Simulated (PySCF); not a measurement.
# C3H6ClGa: NMR shifts at several levels of theory, part 2 of 2

PySCF 2.14.0. Atoms count from 0. Earlier steps stand in the parts before.

**9. Shielding tensors: wB97X-D/pcSseg-2**

What the job is given:

```
{"job": {"kind": "nmr", "xc": "wB97X-D", "basis": "pcSseg-2", "pop": false}, "charge": 0, "multiplicity": 1}
C     -0.615232     1.465011     0.163864
C     -0.140633     0.216172     0.025990
C     -0.941530    -1.004931     0.361443
Ga     1.690937     0.064462    -0.617287
Cl     2.483587    -1.947703    -0.657520
H     -1.630184     1.659998     0.537167
H     -0.019581     2.350003    -0.086856
H     -1.062923    -1.654309    -0.520872
H     -1.943375    -0.747693     0.741032
H     -0.429909    -1.621023     1.118408
H      2.650627     1.200441    -1.087440
```

Method: GIAO wB97X-D/pcSseg-2 NMR shielding, non-relativistic, gas phase.

Log:

```text
coarse grid: 44104 points
cycle   1  E = -2503.0477133043  dE = -2.099e-01  |g| = 1.096e+00  |ddm| = 2.285e+00
cycle   2  E = -2503.0215988720  dE =  2.611e-02  |g| = 1.337e+00  |ddm| = 8.991e-01
cycle   3  E = -2503.1445206566  dE = -1.229e-01  |g| = 9.466e-02  |ddm| = 4.176e-01
cycle   4  E = -2503.1452504535  dE = -7.298e-04  |g| = 3.390e-02  |ddm| = 7.625e-02
cycle   5  E = -2503.1455012165  dE = -2.508e-04  |g| = 4.005e-03  |ddm| = 3.120e-02
cycle   6  E = -2503.1455113214  dE = -1.010e-05  |g| = 1.985e-03  |ddm| = 1.243e-02
cycle   7  E = -2503.1455123511  dE = -1.030e-06  |g| = 8.668e-04  |ddm| = 2.670e-03
final grid: 90896 points
cycle   8  E = -2503.1453188143  dE = -3.409e-06  |g| = 1.459e-03  |ddm| = 5.933e-03
cycle   9  E = -2503.1453187667  dE =  4.757e-08  |g| = 1.510e-03  |ddm| = 1.953e-03
cycle  10  E = -2503.1453192383  dE = -4.717e-07  |g| = 1.922e-04  |ddm| = 1.015e-03
cycle  11  E = -2503.1453192453  dE = -6.927e-09  |g| = 6.571e-05  |ddm| = 1.640e-04
cycle  12  E = -2503.1453192464  dE = -1.151e-09  |g| = 2.751e-05  |ddm| = 7.482e-05
cycle  13  E = -2503.1453192466  dE = -1.928e-10  |g| = 1.076e-05  |ddm| = 3.303e-05
converged SCF energy = -2503.1453192466

GIAO shielding tensors (ppm)
atom      isotropic    diamagn.    paramagn.     s11        s22        s33       span
  0 C       37.808     253.351    -215.543    -85.482     57.132    141.773    227.255
  1 C       13.379     250.289    -236.910    -99.172    -25.715    165.024    264.196
  2 C      157.093     238.696     -81.603    144.304    144.851    182.125     37.820
  3 Ga    1262.453    2640.674   -1378.221   1146.445   1248.464   1392.450    246.005
  4 Cl     861.557    1149.116    -287.559    596.390    933.321   1054.959    458.569
  5 H       24.873      30.679      -5.806     21.866     24.379     28.374      6.508
  6 H       25.419      31.119      -5.700     21.831     23.572     30.855      9.024
  7 H       29.218      28.903       0.316     25.086     28.866     33.704      8.617
  8 H       29.411      29.139       0.272     25.752     28.017     34.464      8.712
  9 H       29.102      28.995       0.106     24.690     29.329     33.286      8.596
 10 H       25.415      27.935      -2.520     19.468     20.245     36.533     17.065
```

It took 62 s on 1 thread of Arm Neoverse V2, shared host; peak memory 1.4 GiB.

In short: δ C1 171.0, C0 146.6, C2 27.3, Ga3 449, H5 6.48, H10 5.94 ppm.

**10. NMR shieldings: LC-wPBE/pcSseg-2**

The job, as its differences from that of step 9:

```diff
@@ -1,2 +1,2 @@
-{"job": {"kind": "nmr", "xc": "wB97X-D", "basis": "pcSseg-2", "pop": false}, "charge": 0, "multiplicity": 1}
+{"job": {"kind": "nmr", "xc": "LC-wPBE", "basis": "pcSseg-2", "pop": false}, "charge": 0, "multiplicity": 1}
 C     -0.615232     1.465011     0.163864
```

Level: GIAO LC-wPBE/pcSseg-2 NMR shielding, non-relativistic, gas phase.

Log:

```text
coarse grid: 44104 points
cycle   1  E = -2502.5633012620  dE = -1.677e-01  |g| = 1.207e+00  |ddm| = 2.295e+00
cycle   2  E = -2502.5421507689  dE =  2.115e-02  |g| = 1.453e+00  |ddm| = 8.940e-01
cycle   3  E = -2502.6703938405  dE = -1.282e-01  |g| = 9.730e-02  |ddm| = 3.961e-01
cycle   4  E = -2502.6714592659  dE = -1.065e-03  |g| = 3.067e-02  |ddm| = 8.460e-02
cycle   5  E = -2502.6716613675  dE = -2.021e-04  |g| = 5.825e-03  |ddm| = 3.220e-02
cycle   6  E = -2502.6716809448  dE = -1.958e-05  |g| = 1.199e-03  |ddm| = 1.587e-02
cycle   7  E = -2502.6716816600  dE = -7.153e-07  |g| = 3.970e-04  |ddm| = 3.130e-03
final grid: 90896 points
cycle   8  E = -2502.6715722533  dE = -1.912e-07  |g| = 5.088e-04  |ddm| = 2.958e-03
cycle   9  E = -2502.6715722733  dE = -2.003e-08  |g| = 4.539e-04  |ddm| = 8.064e-04
cycle  10  E = -2502.6715723223  dE = -4.895e-08  |g| = 6.324e-05  |ddm| = 3.148e-04
cycle  11  E = -2502.6715723236  dE = -1.321e-09  |g| = 2.307e-05  |ddm| = 8.571e-05
cycle  12  E = -2502.6715723240  dE = -4.425e-10  |g| = 1.102e-05  |ddm| = 7.365e-05
converged SCF energy = -2502.6715723240

GIAO shielding tensors (ppm)
atom      isotropic    diamagn.    paramagn.     s11        s22        s33       span
  0 C       36.691     252.560    -215.870    -94.501     57.217    147.356    241.857
  1 C       16.959     247.857    -230.898   -104.101    -18.768    173.744    277.845
  2 C      162.153     236.741     -74.588    150.006    150.329    186.125     36.119
  3 Ga    1266.196    2640.643   -1374.447   1143.644   1241.177   1413.767    270.123
  4 Cl     900.357    1148.856    -248.500    655.563    962.750   1082.757    427.194
  5 H       24.784      30.556      -5.772     21.603     24.194     28.555      6.951
  6 H       25.278      31.137      -5.860     21.558     23.431     30.844      9.285
  7 H       29.267      28.837       0.430     24.977     28.868     33.956      8.979
  8 H       29.367      29.086       0.282     25.461     27.920     34.720      9.259
  9 H       29.153      28.915       0.238     24.579     29.325     33.556      8.978
 10 H       25.560      27.998      -2.438     19.543     20.437     36.701     17.158
```

Wall time 66 s (1 thread of Arm Neoverse V2, shared host); peak memory 1.4 GiB.

Key values: δ C1 171.3, C0 151.6, C2 26.1, Ga3 445, H5 6.53, H6 6.04 ppm.

**11. Nuclear shieldings: PBE0/6-31G**

The job, as its differences from that of step 10:

```diff
@@ -1,2 +1,2 @@
-{"job": {"kind": "nmr", "xc": "LC-wPBE", "basis": "pcSseg-2", "pop": false}, "charge": 0, "multiplicity": 1}
+{"job": {"kind": "nmr", "xc": "PBE0", "basis": "6-31G", "pop": true}, "charge": 0, "multiplicity": 1}
 C     -0.615232     1.465011     0.163864
```

Method: GIAO PBE0/6-31G NMR shielding, non-relativistic, gas phase.

Log:

```text
coarse grid: 44104 points
cycle   1  E = -2502.0101530649  dE = -1.698e-01  |g| = 3.952e-01  |ddm| = 3.080e+00
cycle   2  E = -2501.9971586189  dE =  1.299e-02  |g| = 4.689e-01  |ddm| = 1.238e+00
cycle   3  E = -2502.0627007552  dE = -6.554e-02  |g| = 3.355e-02  |ddm| = 6.585e-01
cycle   4  E = -2502.0628048826  dE = -1.041e-04  |g| = 1.720e-02  |ddm| = 3.486e-02
cycle   5  E = -2502.0628509263  dE = -4.604e-05  |g| = 7.321e-03  |ddm| = 1.920e-02
cycle   6  E = -2502.0628651252  dE = -1.420e-05  |g| = 1.222e-03  |ddm| = 7.453e-03
cycle   7  E = -2502.0628654970  dE = -3.718e-07  |g| = 1.177e-04  |ddm| = 1.760e-03
final grid: 90896 points
cycle   8  E = -2502.0628847859  dE = -1.322e-08  |g| = 1.584e-04  |ddm| = 8.281e-04
cycle   9  E = -2502.0628847730  dE =  1.293e-08  |g| = 2.689e-04  |ddm| = 4.750e-04
cycle  10  E = -2502.0628847933  dE = -2.035e-08  |g| = 2.309e-05  |ddm| = 2.854e-04
cycle  11  E = -2502.0628847934  dE = -1.251e-10  |g| = 4.310e-06  |ddm| = 2.805e-05
converged SCF energy = -2502.0628847934

GIAO shielding tensors (ppm)
atom      isotropic    diamagn.    paramagn.     s11        s22        s33       span
  0 C       65.041     257.121    -192.080    -42.139     78.801    158.461    200.599
  1 C       46.936     249.571    -202.635    -47.997     12.794    176.011    224.008
  2 C      173.152     247.600     -74.448    160.477    161.567    197.411     36.934
  3 Ga    1662.899    2631.563    -968.665   1597.899   1612.137   1778.661    180.762
  4 Cl     862.493    1148.346    -285.853    581.397    910.525   1095.558    514.161
  5 H       26.174      30.503      -4.329     23.619     25.459     29.443      5.824
  6 H       26.369      30.730      -4.361     23.347     24.499     31.261      7.915
  7 H       30.236      29.386       0.850     25.945     29.574     35.188      9.243
  8 H       30.749      30.053       0.696     26.752     29.356     36.138      9.386
  9 H       30.112      29.396       0.716     25.502     30.027     34.806      9.304
 10 H       25.636      28.369      -2.732     19.599     20.353     36.958     17.359
```

Wall time 7.2 s (1 thread of Arm Neoverse V2, shared host); peak memory 0.47 GiB.

This run: δ C1 152.6, C0 134.5, C2 26.4, Ga3 380, H10 6.98, H5 6.44 ppm.

**12. Side by side: NMR shifts**

Shifts (ppm) of some atoms, chosen among heavy atoms and hydrogens apart, with basis size and wall time:

| run | C1 | C0 | C2 | H10 | H6 | Ga3 | Cl4 | functions | time |
| --- | --- | --- | --- | --- | --- | --- | --- | --- | --- |
| PBE0/pcSseg-2 | 170.6 | 145.2 | 27.9 | 5.98 | 5.94 | 434 | 84 | 298 | 48 s |
| mPW1PW91/pcSseg-2 | 170.6 | 145.2 | 27.9 | 5.97 | 5.92 | 431 | 81 | 298 | 46 s |
| WP04/pcSseg-2 | 170.0 | 142.6 | 28.3 | 5.32 | 5.63 | 355 | 42 | 298 | 51 s |
| B97-2/pcSseg-2 | 166.8 | 141.7 | 27.9 | 5.91 | 5.88 | 420 | 76 | 298 | 53 s |
| BHandHLYP/pcSseg-2 | 171.4 | 145.5 | 27.0 | 5.68 | 5.83 | 404 | 46 | 298 | 44 s |
| CAM-B3LYP/pcSseg-2 | 174.4 | 146.7 | 27.1 | 5.96 | 5.87 | 458 | 81 | 298 | 78 s |
| wB97X-D/pcSseg-2 | 171.0 | 146.6 | 27.3 | 5.94 | 5.94 | 449 | 74 | 298 | 62 s |
| LC-wPBE/pcSseg-2 | 171.3 | 151.6 | 26.1 | 5.76 | 6.04 | 445 | 44 | 298 | 66 s |
| PBE0/6-31G | 152.6 | 134.5 | 26.4 | 6.98 | 6.24 | 380 | 69 | 79 | 7.2 s |

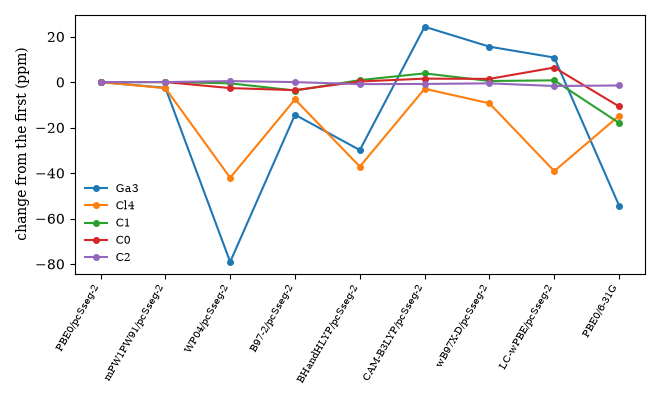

How five of the tabulated atoms move from run to run.

**13. Outcome**

This closing draws on all 2 parts.

| quantity | value |
| --- | --- |
| point group | C1 |
| rotational constants (main isotopes) | 4.67, 1.66, 1.24 GHz |
| 13C shifts against TMS (PBE0/pcSseg-2) | 170.6, 145.2, 27.9 ppm |
| 1H shifts against TMS (PBE0/pcSseg-2, means over atoms taken as alike) | 6.49, 5.98, 5.94, 2.16 ppm |
| 71Ga shifts against GaH4- (PBE0/pcSseg-2) | 434 ppm |
| 35Cl shifts against HCl (PBE0/pcSseg-2) | 84 ppm |
| range of the shift of Ga3 | 355 to 458 ppm |

Single values in the summary come from the first sound run of each kind (PBE0/pcSseg-2), which need not be the best level. The start of the PBE0/def2-SVP relaxation was shaken at random by about 0.01 Å, so part of the energy gained, and of the first lengths quoted, undoes that. Over 14 steps the energy fell by 0.283 eV; of the close pairs, C1–Ga3 changed most, 2.065 to 1.947 Å. No frequency check was run at this level, so the end point may be a saddle. At PBE0/pcSseg-2: The largest span, 456 ppm, is at Cl4, where the paramagnetic term is -292 ppm. In ppm, Ga3 moves most: its shift spreads over 103 ppm, from 355 (WP04/pcSseg-2) to 458 (CAM-B3LYP/pcSseg-2). Part of that comes from the computed reference. Spin-orbit coupling is left out, which matters for shieldings and couplings at and beside the heavy atoms.
